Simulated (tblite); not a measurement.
# Saddle-point search, with input and output: C₂H₁₀B₂

System: C₂H₁₀B₂ (diborane mono Et).
Method: GFN2-xTB saddle search (eigenvector following) and harmonic vibrations, gas phase (tblite 0.8.0).

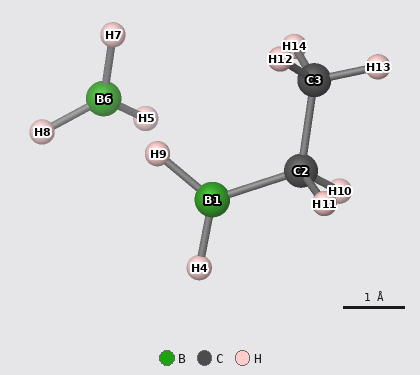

**Figure 1.** The structure as given in the input (ball-and-stick view, seen at a tilt; atoms are numbered from 1 in the order of the input). Bond lengths as drawn: B–C 1.56 Å, B–H 1.17 to 1.18 Å, C–C 1.53 Å and C–H 1.09 to 1.10 Å.

## Results in brief

| quantity | value |
| --- | --- |
| outcome | converged |
| total energy | −321.3239 eV |
| point group | C1 |
| hardware | 1 CPU thread, shared host |
| wall time | 1.2 s |
| peak memory | 0.19 GiB |

## Input
```
{"job": {"xc": "GFN2-xTB", "basis": "xTB", "kind": "saddle"}, "charge": 0, "multiplicity": 1}
B      0.001095     1.113297    -0.436831
C     -1.302523     0.258729    -0.557623
C     -1.447879    -0.931526     0.392002
H      0.188693     2.000511    -1.173958
H      2.249089    -0.482791    -0.715155
B      2.367748    -0.072178     0.373842
H      2.084003    -0.762182     1.273351
H      3.069430     0.844009     0.556170
H      0.801728     0.891942     0.406744
H     -1.403433    -0.097848    -1.589038
H     -2.163486     0.926394    -0.422783
H     -1.424454    -0.599454     1.427172
H     -2.387866    -1.454831     0.222573
H     -0.632146    -1.634072     0.243535
```

The first line tells a small driver script what to run in tblite; the rest is the geometry in Å.

Launched with:
```bash
OMP_NUM_THREADS=1 python <driver script> task.json out
```

## The program's output
```
step      E/eV     max force
  0    -321.32204   0.0323
  1    -321.32421   0.0607
  2    -321.32328   0.0899
  3    -321.32367   0.0320
  4    -321.32357   0.0477
  5    -321.32385   0.0294
  6    -321.32390   0.0014
lowest wavenumbers (cm-1): -108.6 50.0 93.8 107.4 227.1 265.4
```

## Trajectory as extended XYZ (Å, eV, eV/Å), 7 frames, from step=0 to step=6
```
14
Properties=species:S:1:pos:R:3:forces:R:3 step=0 energy=-321.32204
B     0.0011    1.1133   -0.4368    0.0200   0.0110  -0.0060
C    -1.3025    0.2587   -0.5576   -0.0310   0.0070   0.0060
C    -1.4479   -0.9315    0.3920   -0.0030   0.0010   0.0020
H     0.1887    2.0005   -1.1740   -0.0070   0.0060   0.0140
H     2.2491   -0.4828   -0.7152    0.0030  -0.0070  -0.0020
B     2.3677   -0.0722    0.3738   -0.0120   0.0040   0.0050
H     2.0840   -0.7622    1.2734   -0.0130   0.0070  -0.0020
H     3.0694    0.8440    0.5562   -0.0110   0.0010   0.0000
H     0.8017    0.8919    0.4067    0.0150  -0.0170  -0.0220
H    -1.4034   -0.0978   -1.5890    0.0080   0.0030   0.0010
H    -2.1635    0.9264   -0.4228    0.0190  -0.0120  -0.0040
H    -1.4245   -0.5995    1.4272   -0.0010  -0.0020   0.0030
H    -2.3879   -1.4548    0.2226    0.0070   0.0010   0.0020
H    -0.6321   -1.6341    0.2435    0.0050  -0.0030   0.0030
14
Properties=species:S:1:pos:R:3:forces:R:3 step=1 energy=-321.32421
B     0.0173    1.1314   -0.4114    0.0000   0.0150  -0.0230
C    -1.2693    0.2549   -0.5555   -0.0420   0.0180  -0.0290
C    -1.4222   -0.9239    0.4074    0.0030  -0.0240   0.0260
H     0.1857    2.0517   -1.1130   -0.0070  -0.0190   0.0240
H     2.1533   -0.4926   -0.7420    0.0050  -0.0020   0.0030
B     2.2899   -0.0755    0.3443    0.0180   0.0250   0.0100
H     2.0205   -0.7665    1.2487   -0.0010   0.0010  -0.0020
H     3.0365    0.8104    0.5109   -0.0190  -0.0250  -0.0060
H     0.8297    0.8892    0.4181   -0.0030  -0.0010  -0.0140
H    -1.3128   -0.1236   -1.5856    0.0040   0.0200   0.0500
H    -2.1543    0.9003   -0.4729    0.0480  -0.0350  -0.0060
H    -1.4584   -0.5732    1.4381    0.0000  -0.0240  -0.0550
H    -2.3381   -1.4788    0.2031    0.0410   0.0170   0.0160
H    -0.5776   -1.6037    0.3098   -0.0490   0.0350   0.0080
14
Properties=species:S:1:pos:R:3:forces:R:3 step=2 energy=-321.32328
B     0.0357    1.1334   -0.4062    0.0120  -0.0290   0.0010
C    -1.2465    0.2515   -0.5575    0.0000   0.0040   0.0140
C    -1.3968   -0.9310    0.4011   -0.0050   0.0110  -0.0130
H     0.2213    2.0337   -1.1254   -0.0020   0.0200  -0.0120
H     2.0535   -0.4926   -0.7353    0.0070   0.0210   0.0340
B     2.2350   -0.0678    0.3440    0.0460   0.0510   0.0060
H     1.9829   -0.7478    1.2625    0.0060   0.0040  -0.0150
H     3.0180    0.7954    0.4779   -0.0560  -0.0680  -0.0180
H     0.8178    0.9275    0.4620    0.0010  -0.0050  -0.0020
H    -1.2990   -0.1203   -1.5869    0.0000  -0.0020  -0.0110
H    -2.1267    0.8986   -0.4638   -0.0130   0.0060   0.0000
H    -1.4153   -0.5876    1.4319   -0.0030   0.0100   0.0250
H    -2.3181   -1.4772    0.2077   -0.0160  -0.0070  -0.0070
H    -0.5617   -1.6158    0.2880    0.0210  -0.0150  -0.0030
14
Properties=species:S:1:pos:R:3:forces:R:3 step=3 energy=-321.32367
B     0.0443    1.1172   -0.4157    0.0130  -0.0060  -0.0020
C    -1.2467    0.2472   -0.5560   -0.0010  -0.0080   0.0080
C    -1.4037   -0.9286    0.4102    0.0020   0.0070  -0.0040
H     0.2354    2.0125   -1.1404   -0.0010   0.0080  -0.0020
H     2.0872   -0.4378   -0.7579   -0.0010  -0.0080  -0.0210
B     2.2335   -0.0548    0.3402   -0.0150  -0.0040   0.0280
H     1.9727   -0.7786    1.2221    0.0020   0.0010  -0.0070
H     3.0014    0.8061    0.5272    0.0260   0.0120  -0.0020
H     0.8245    0.9114    0.4550   -0.0060   0.0030   0.0070
H    -1.3074   -0.1297   -1.5831   -0.0020  -0.0060  -0.0080
H    -2.1202    0.9034   -0.4621   -0.0100   0.0040   0.0010
H    -1.4196   -0.5787    1.4396   -0.0010   0.0040   0.0040
H    -2.3288   -1.4700    0.2202   -0.0100  -0.0050  -0.0030
H    -0.5725   -1.6198    0.3008    0.0040  -0.0020  -0.0010
14
Properties=species:S:1:pos:R:3:forces:R:3 step=4 energy=-321.32357
B     0.0302    1.1210   -0.4073   -0.0140  -0.0020   0.0000
C    -1.2563    0.2440   -0.5576   -0.0120   0.0080  -0.0140
C    -1.4243   -0.9227    0.4178    0.0070   0.0010   0.0030
H     0.2093    2.0307   -1.1174    0.0000   0.0040  -0.0050
H     2.1332   -0.4280   -0.7746    0.0040   0.0130   0.0410
B     2.2731   -0.0617    0.3321    0.0170  -0.0020  -0.0180
H     2.0030   -0.7962    1.2022    0.0040   0.0130  -0.0130
H     3.0328    0.8054    0.5378   -0.0390  -0.0260  -0.0090
H     0.8207    0.9029    0.4493    0.0130  -0.0080   0.0000
H    -1.2915   -0.1459   -1.5829    0.0010   0.0130   0.0330
H    -2.1381    0.8941   -0.4904    0.0250  -0.0190  -0.0030
H    -1.4617   -0.5616    1.4435    0.0000  -0.0040  -0.0170
H    -2.3433   -1.4711    0.2163    0.0040  -0.0010   0.0010
H    -0.5871   -1.6109    0.3312   -0.0110   0.0110   0.0020
14
Properties=species:S:1:pos:R:3:forces:R:3 step=5 energy=-321.32385
B     0.0428    1.1180   -0.3984    0.0030  -0.0020  -0.0050
C    -1.2445    0.2444   -0.5562   -0.0090   0.0010  -0.0030
C    -1.4174   -0.9254    0.4145    0.0040  -0.0070   0.0110
H     0.2316    2.0248   -1.1099   -0.0010   0.0010   0.0000
H     2.0809   -0.4403   -0.7681   -0.0030  -0.0020  -0.0050
B     2.2457   -0.0556    0.3275   -0.0150  -0.0110   0.0130
H     2.0029   -0.7784    1.2149    0.0000  -0.0030  -0.0050
H     3.0125    0.8092    0.4993    0.0200   0.0160   0.0000
H     0.8227    0.9027    0.4700   -0.0020   0.0000   0.0010
H    -1.2779   -0.1410   -1.5825    0.0000   0.0030   0.0140
H    -2.1247    0.8957   -0.4886    0.0090  -0.0070  -0.0020
H    -1.4640   -0.5674    1.4413    0.0010  -0.0090  -0.0280
H    -2.3335   -1.4758    0.2038    0.0150   0.0050   0.0060
H    -0.5772   -1.6109    0.3324   -0.0210   0.0140   0.0030
14
Properties=species:S:1:pos:R:3:forces:R:3 step=6 energy=-321.32390
B     0.0383    1.1218   -0.3992    0.0010   0.0000   0.0000
C    -1.2472    0.2456   -0.5560    0.0000   0.0000   0.0000
C    -1.4178   -0.9241    0.4150    0.0000   0.0000   0.0000
H     0.2213    2.0329   -1.1068    0.0000  -0.0010   0.0010
H     2.0895   -0.4454   -0.7673    0.0000   0.0000   0.0000
B     2.2510   -0.0596    0.3284    0.0000   0.0000   0.0000
H     2.0027   -0.7808    1.2154    0.0000   0.0000   0.0000
H     3.0187    0.8055    0.5015    0.0000   0.0000   0.0000
H     0.8244    0.9019    0.4624   -0.0010   0.0000  -0.0010
H    -1.2772   -0.1413   -1.5815    0.0000   0.0000   0.0000
H    -2.1294    0.8936   -0.4912    0.0000   0.0000   0.0000
H    -1.4681   -0.5654    1.4405    0.0000   0.0000   0.0000
H    -2.3308   -1.4785    0.2032    0.0000   0.0000   0.0000
H    -0.5754   -1.6061    0.3357    0.0000   0.0000   0.0000
```

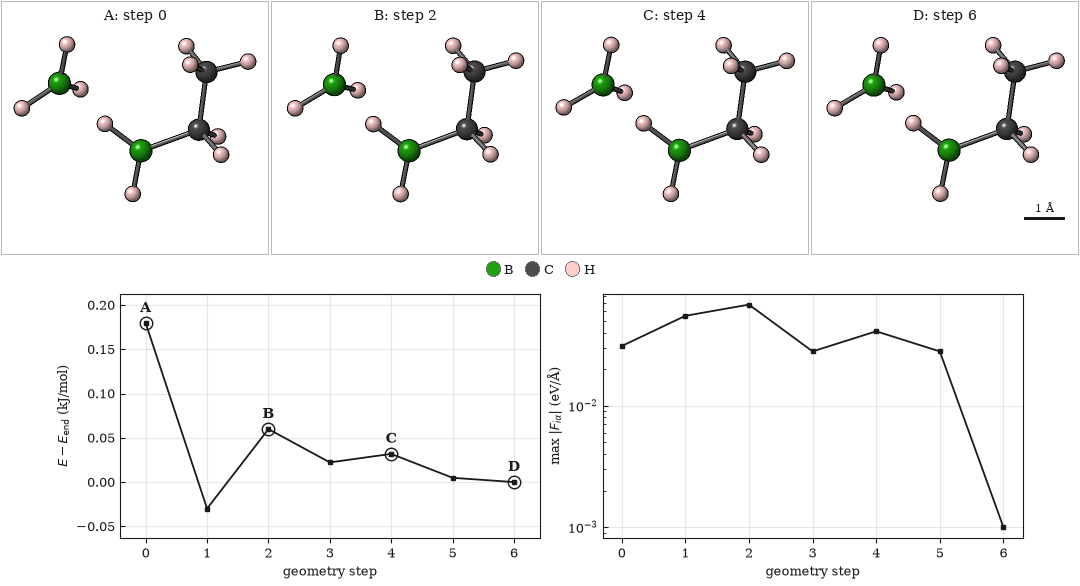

**Figure 2.** Frames of the saddle-point search (ball-and-stick view, seen at a tilt) above the curves, on which the letters mark them (steps are counted from 0).

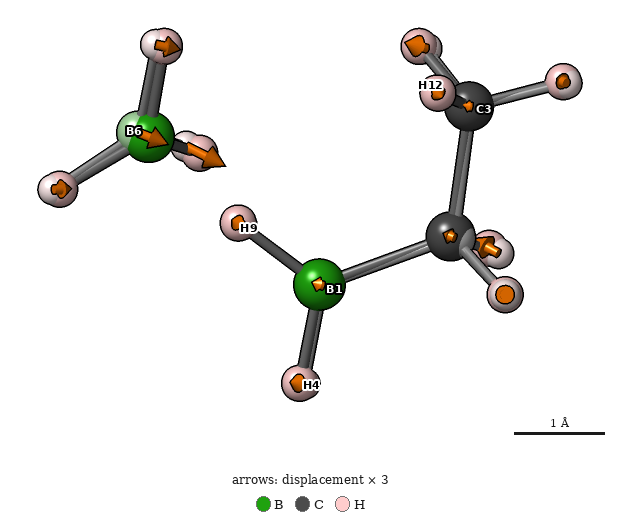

**Figure 3.** Start (faint) and end (solid) with the displacements as orange arrows, magnified 3 times (ball-and-stick view, seen at a tilt). The two geometries are laid on each other by the best rigid fit. After 6 geometry steps the energy has fallen by 0.18 kJ/mol. Largest force component: 0.031 eV/Å at the start, 0.001 eV/Å at the end. H5 moves most after the best rigid fit: 0.17 Å. By element the largest moves are H 0.17 Å, B 0.13 Å, C 0.06 Å. (Atoms are counted from 1 in the order of the input.)

Hardware used: one thread of Arm Neoverse V2. The machine was shared with other jobs.
